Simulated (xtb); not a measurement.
## Geometry relaxation of C₃H₅NS (part 1 of 3)

C₃H₅NS, SMILES C=C=NCS, computed with GFN2-xTB, ALPB solvent dmso (xtb 6.7.1).

The geometry was optimised with GFN2-xTB.

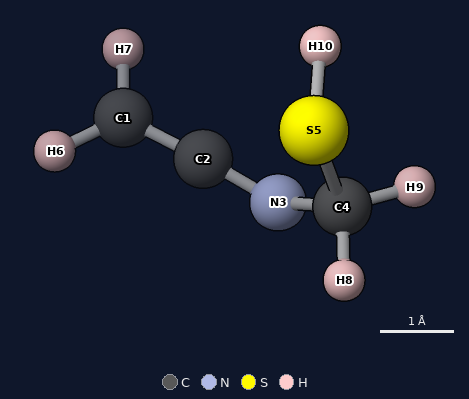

Fig. 1: The structure as given in the input (ball-and-stick view, seen at a tilt; atoms are numbered from 1 in the order of the input). Bond lengths as drawn: C–C 1.29 Å, C–H 1.07 to 1.09 Å, C–N 1.21 to 1.40 Å, C–S 1.86 Å and H–S 1.33 Å.

## Input (input.xyz)
```
10
C3H5NS
C     -0.18995700     0.47976600    -2.08531500
C     -0.34132900    -0.10793900    -0.94280900
N     -0.55633200    -0.78075800     0.04193000
C     -0.25592800    -0.60305100     1.39814700
S      0.69075700     0.92328900     1.86469100
H     -0.92516000     1.17062000    -2.45405600
H      0.67426900     0.29731400    -2.69682700
H     -1.18778700    -0.53356200     1.96402500
H      0.31271100    -1.46659000     1.75063200
H      1.77875500     0.62090100     1.15960200
```

## File .CHRG
```
0
```

## File .UHF
```
0
```

## File detailed.inp
```
$gbsa
   gbsagrid=tight
$end
```

Run on 1 thread of Intel Xeon @ 2.70GHz, 189 GiB of memory available, shared host.

Launched with:
```bash
xtb input.xyz -I detailed.inp --gfn 2 --alpb dmso --opt > out.txt 2> xtb.err
```

## What the program printed
```
* xtb version 6.7.1
   ID    Z sym.   atoms
    1    6 C      1, 2, 4
    2    7 N      3
    3   16 S      5
    4    1 H      6-10

           -------------------------------------------------
          |                Calculation Setup                |
           -------------------------------------------------

          program call               : xtb input.xyz -I detailed.inp --gfn 2 --alpb dmso --opt
          coordinate file            : input.xyz
          omp threads                :                     1

           -------------------------------------------------
          |                 G F N 2 - x T B                 |
           -------------------------------------------------

      * Hamiltonian:
        H0-scaling (s, p, d)           1.850000    2.230000    2.230000
        zeta-weighting                 0.500000
      * Dispersion:
        s8                             2.700000
        a1                             0.520000
        a2                             5.000000
        s9                             5.000000
      * Repulsion:
        kExp                           1.500000    1.000000
        rExp                           1.000000
      * Coulomb:
        alpha                          2.000000
        third order                    shell-resolved
        anisotropic                    true
        a3                             3.000000
        a5                             4.000000
        cn-shift                       1.200000
        cn-exp                         4.000000
        max-rad                        5.000000

      * Solvation model:               ALPB
        Solvent                        dmso
        Parameter file                 internal GFN2-xTB/ALPB
        Dielectric constant                4.6680E+01
        Reference state                gsolv [1 M gas/solution]
        Free energy shift                  7.1947E-03 Eh       4.5147E+00 kcal/mol
        Temperature                        2.9815E+02 K
        Density                            1.1000E+00 kg/L
        Solvent mass                       7.8130E+01 g/mol
        Interaction kernel             P16
        Born radius scaling (c1)           1.7927E+00
        Born radii integrator          GBOBC
        Born offset                        0.0000E+00 a0       0.0000E+00 AA
        H-bond correction              true
        Ion screening                  false
        Surface tension                    1.0000E-05 Eh       1.5569E+01 dyn/cm
        Grid points                               974 per atom

          ...................................................
          :                      SETUP                      :
          :.................................................:
          :  # basis functions                  31          :
          :  # atomic orbitals                  30          :
          :  # shells                           16          :
          :  # electrons                        28          :
          :  max. iterations                   250          :
          :  Hamiltonian                  GFN2-xTB          :
          :  restarted?                      false          :
          :  GBSA solvation                   true          :
          :  PC potential                    false          :
          :  electronic temp.          300.0000000     K    :
          :  accuracy                    1.0000000          :
          :  -> integral cutoff          0.2500000E+02      :
          :  -> integral neglect         0.1000000E-07      :
          :  -> SCF convergence          0.1000000E-05 Eh   :
          :  -> wf. convergence          0.1000000E-03 e    :
          :  Broyden damping             0.4000000          :
          :  net charge                          0          :
          :  unpaired electrons                  0          :
          ...................................................

 iter      E             dE          RMSdq      gap      omega  full diag
   1    -15.2836534 -0.152837E+02  0.521E+00    4.01       0.0  T
   2    -15.3051432 -0.214898E-01  0.332E+00    3.95       1.0  T
   3    -15.3049964  0.146818E-03  0.160E+00    4.23       1.0  T
   4    -15.3156377 -0.106413E-01  0.324E-01    3.89       1.0  T
   5    -15.3158058 -0.168044E-03  0.199E-01    3.99       1.0  T
   6    -15.3159598 -0.154009E-03  0.435E-02    3.97       1.0  T
   7    -15.3159616 -0.183302E-05  0.185E-02    3.96       1.7  T
   8    -15.3159629 -0.126972E-05  0.838E-03    3.96       3.8  T
   9    -15.3159629 -0.500835E-07  0.277E-03    3.96      11.4  T
  10    -15.3159630 -0.417779E-07  0.933E-04    3.96      33.9  T
  11    -15.3159630 -0.235405E-08  0.263E-04    3.96     120.4  T

   *** convergence criteria satisfied after 11 iterations ***

         #    Occupation            Energy/Eh            Energy/eV
      -------------------------------------------------------------
         1        2.0000           -0.7144730             -19.4418
       ...           ...                  ...                  ...
         8        2.0000           -0.5019528             -13.6588
         9        2.0000           -0.4964430             -13.5089
        10        2.0000           -0.4751228             -12.9288
        11        2.0000           -0.4513223             -12.2811
        12        2.0000           -0.4323283             -11.7643
        13        2.0000           -0.3786766             -10.3043
        14        2.0000           -0.3685339             -10.0283 (HOMO)
        15                         -0.2228737              -6.0647 (LUMO)
        16                         -0.2175869              -5.9208
        17                         -0.1652961              -4.4979
        18                         -0.1192757              -3.2457
        19                         -0.0201916              -0.5494
       ...                                ...                  ...
        30                          1.1290766              30.7237
      -------------------------------------------------------------
                  HL-Gap            0.1456603 Eh            3.9636 eV
             Fermi-level           -0.2957038 Eh           -8.0465 eV

 SCC (total)                   0 d,  0 h,  0 min,  0.007 sec
 SCC setup                      ...        0 min,  0.001 sec (  7.507%)
 Dispersion                     ...        0 min,  0.000 sec (  0.651%)
 classical contributions        ...        0 min,  0.000 sec (  0.143%)
 integral evaluation            ...        0 min,  0.001 sec ( 15.226%)
 iterations                     ...        0 min,  0.003 sec ( 46.727%)
 molecular gradient             ...        0 min,  0.002 sec ( 28.232%)
 printout                       ...        0 min,  0.000 sec (  1.346%)

         :::::::::::::::::::::::::::::::::::::::::::::::::::::
         ::                     SUMMARY                     ::
         :::::::::::::::::::::::::::::::::::::::::::::::::::::
         :: total energy             -15.087623140148 Eh    ::
         :: total w/o Gsasa/hb       -15.077270097607 Eh    ::
         :: gradient norm              0.004797417583 Eh/a0 ::
         :: HOMO-LUMO gap              3.963617198931 eV    ::
         ::.................................................::
         :: SCC energy               -15.315956619564 Eh    ::
         :: -> isotropic ES            0.013541406591 Eh    ::
         :: -> anisotropic ES          0.001595934111 Eh    ::
         :: -> anisotropic XC          0.015978484577 Eh    ::
         :: -> dispersion             -0.005675131297 Eh    ::
         :: -> Gsolv                  -0.011546121836 Eh    ::
         ::    -> Gelec               -0.001193079295 Eh    ::
         ::    -> Gsasa               -0.015251924071 Eh    ::
         ::    -> Ghb                 -0.002295812519 Eh    ::
         ::    -> Gshift               0.007194694049 Eh    ::
         :: repulsion energy           0.228333479416 Eh    ::
         :: add. restraining           0.000000000000 Eh    ::
         :: total charge               0.000000000000 e     ::
         :::::::::::::::::::::::::::::::::::::::::::::::::::::

      -----------------------------------------------------------
     |                   =====================                   |
     |                        A N C O P T                        |
     |                   =====================                   |
     |               Approximate Normal Coordinate               |
     |                Rational Function Optimizer                |
      -----------------------------------------------------------
      -----------------------------------------------------------
     |                   =====================                   |
     |                        A N C O P T                        |
     |                   =====================                   |
     |               Approximate Normal Coordinate               |
     |                Rational Function Optimizer                |
      -----------------------------------------------------------

          ...................................................
          :                      SETUP                      :
          :.................................................:
          :   optimization level            normal          :
          :   max. optcycles                   200          :
          :   ANC micro-cycles                  20          :
          :   degrees of freedom                24          :
          :.................................................:
          :   RF solver                   davidson          :
          :   write xtbopt.log                true          :
          :   linear?                        false          :
          :   energy convergence         0.5000000E-05 Eh   :
          :   grad. convergence          0.1000000E-02 Eh/α :
          :   maxmium RF displ.          1.0000000          :
          :   Hlow (freq-cutoff)         0.1000000E-01      :
          :   Hmax (freq-cutoff)         5.0000000          :
          :   S6 in model hess.         20.0000000          :
          ...................................................

generating ANC from exact Hessian ...
Using Lindh-Hessian (1995)
 Shifting diagonal of input Hessian by    9.3289632569529858E-003
 Lowest  eigenvalues of input Hessian
    0.000000    0.000000    0.000000    0.000000    0.000000    0.000000
    0.010000    0.010164    0.011188    0.014738    0.024931    0.035592
    0.057817    0.066365    0.081798    0.106233    0.162596    0.180217
 Highest eigenvalues
    0.995046    1.090410    1.233043    1.298455    1.562451    2.720086

........................................................................
.............................. CYCLE    1 ..............................
........................................................................

 iter      E             dE          RMSdq      gap      omega  full diag
   1    -15.3159630 -0.153160E+02  0.869E-05    3.96       0.0  T
   2    -15.3159630 -0.244000E-10  0.679E-05    3.96     465.7  T
   3    -15.3159630 -0.322782E-10  0.256E-05    3.96    1235.7  T
     SCC iter.                  ...        0 min,  0.001 sec
     gradient                   ...        0 min,  0.002 sec
 * total energy  :   -15.0876231 Eh     change       -0.2915055E-09 Eh
   gradient norm :     0.0048009 Eh/α   predicted     0.0000000E+00 (-100.00%)
   displ. norm   :     0.0345891 α      lambda       -0.3993732E-04
   maximum displ.:     0.0302034 α      in ANC's #4, #5, #3, ...

........................................................................
.............................. CYCLE    2 ..............................
........................................................................

 iter      E             dE          RMSdq      gap      omega  full diag
   1    -15.3154227 -0.153154E+02  0.397E-02    3.96       0.0  T
   2    -15.3154237 -0.102313E-05  0.231E-02    3.96       1.4  T
   3    -15.3154236  0.829680E-07  0.118E-02    3.95       2.7  T
   4    -15.3154244 -0.758616E-06  0.268E-03    3.96      11.8  T
   5    -15.3154244 -0.625432E-08  0.142E-03    3.96      22.2  T
   6    -15.3154244 -0.886433E-08  0.250E-04    3.96     126.3  T
   7    -15.3154244 -0.441371E-10  0.105E-04    3.96     301.1  T
     SCC iter.                  ...        0 min,  0.002 sec
     gradient                   ...        0 min,  0.002 sec
 * total energy  :   -15.0876478 Eh     change       -0.2465047E-04 Eh
   gradient norm :     0.0021636 Eh/α   predicted    -0.1999400E-04 ( -18.89%)
   displ. norm   :     0.0983974 α      lambda       -0.6973412E-04
   maximum displ.:     0.0771183 α      in ANC's #1, #4, #3, ...

........................................................................
.............................. CYCLE    3 ..............................
........................................................................

 iter      E             dE          RMSdq      gap      omega  full diag
   1    -15.3145484 -0.153145E+02  0.963E-02    3.95       0.0  T
   2    -15.3145516 -0.315268E-05  0.512E-02    3.95       1.0  T
   3    -15.3145492  0.235410E-05  0.246E-02    3.94       1.3  T
   4    -15.3145532 -0.401916E-05  0.618E-03    3.95       5.1  T
   5    -15.3145532  0.201169E-07  0.315E-03    3.95      10.0  T
   6    -15.3145533 -0.586213E-07  0.759E-04    3.95      41.7  T
   7    -15.3145533 -0.247963E-09  0.211E-04    3.95     150.2  T
     SCC iter.                  ...        0 min,  0.002 sec
     gradient                   ...        0 min,  0.002 sec
 * total energy  :   -15.0876345 Eh     change        0.1328676E-04 Eh
   gradient norm :     0.0061741 Eh/α   predicted    -0.3520560E-04 (-364.97%)
   displ. norm   :     0.0357628 α      lambda       -0.7079187E-04
   maximum displ.:     0.0317748 α      in ANC's #1, #3, #5, ...

........................................................................
.............................. CYCLE    4 ..............................
........................................................................

 iter      E             dE          RMSdq      gap      omega  full diag
   1    -15.3153360 -0.153153E+02  0.454E-02    3.96       0.0  T
   2    -15.3153371 -0.117484E-05  0.265E-02    3.95       1.2  T
   3    -15.3153369  0.197198E-06  0.152E-02    3.96       2.1  T
   4    -15.3153380 -0.106686E-05  0.268E-03    3.95      11.8  T
   5    -15.3153380 -0.631926E-08  0.153E-03    3.95      20.7  T
   6    -15.3153380 -0.109639E-07  0.194E-04    3.95     162.6  T
   7    -15.3153380 -0.161897E-10  0.839E-05    3.95     377.0  T
     SCC iter.                  ...        0 min,  0.002 sec
     gradient                   ...        0 min,  0.002 sec
 * total energy  :   -15.0876741 Eh     change       -0.3963919E-04 Eh
   gradient norm :     0.0016853 Eh/α   predicted    -0.3544152E-04 ( -10.59%)
   displ. norm   :     0.0375168 α      lambda       -0.8022769E-05
   maximum displ.:     0.0301523 α      in ANC's #4, #3, #1, ...

........................................................................
.............................. CYCLE    5 ..............................
........................................................................

 iter      E             dE          RMSdq      gap      omega  full diag
   1    -15.3156329 -0.153156E+02  0.577E-02    3.96       0.0  T
   2    -15.3156336 -0.751622E-06  0.292E-02    3.95       1.1  T
   3    -15.3156329  0.688155E-06  0.116E-02    3.96       2.7  T
   4    -15.3156340 -0.110033E-05  0.257E-03    3.95      12.3  T
   5    -15.3156340  0.168483E-08  0.149E-03    3.95      21.3  T
   6    -15.3156340 -0.901130E-08  0.228E-04    3.95     138.7  T
   7    -15.3156340 -0.604263E-10  0.928E-05    3.95     340.6  T
     SCC iter.                  ...        0 min,  0.002 sec
     gradient                   ...        0 min,  0.002 sec
 * total energy  :   -15.0876829 Eh     change       -0.8740174E-05 Eh
   gradient norm :     0.0004261 Eh/α   predicted    -0.4014601E-05 ( -54.07%)
   displ. norm   :     0.0796062 α      lambda       -0.8809080E-05
   maximum displ.:     0.0578127 α      in ANC's #4, #1, #3, ...

........................................................................
.............................. CYCLE    6 ..............................
........................................................................

 iter      E             dE          RMSdq      gap      omega  full diag
   1    -15.3157678 -0.153158E+02  0.103E-01    3.95       0.0  T
   2    -15.3157693 -0.150032E-05  0.509E-02    3.95       1.0  T
   3    -15.3157686  0.695189E-06  0.132E-02    3.95       2.4  T
   4    -15.3157699 -0.125673E-05  0.472E-03    3.95       6.7  T
   5    -15.3157699  0.608651E-10  0.185E-03    3.95      17.1  T
   6    -15.3157699 -0.186113E-07  0.467E-04    3.95      67.6  T
   7    -15.3157699 -0.192829E-09  0.156E-04    3.95     202.4  T
     SCC iter.                  ...        0 min,  0.002 sec
     gradient                   ...        0 min,  0.002 sec
 * total energy  :   -15.0876901 Eh     change       -0.7178457E-05 Eh
   gradient norm :     0.0010517 Eh/α   predicted    -0.4418263E-05 ( -38.45%)
   displ. norm   :     0.0197956 α      lambda       -0.1929592E-05
   maximum displ.:     0.0132566 α      in ANC's #4, #1, #3, ...
```

Cost: the xtb run behind this (10 atoms in its input) took 0.09 s of wall time on one thread of Intel Xeon at 2.7 GHz. The machine was shared, so the time is rough.
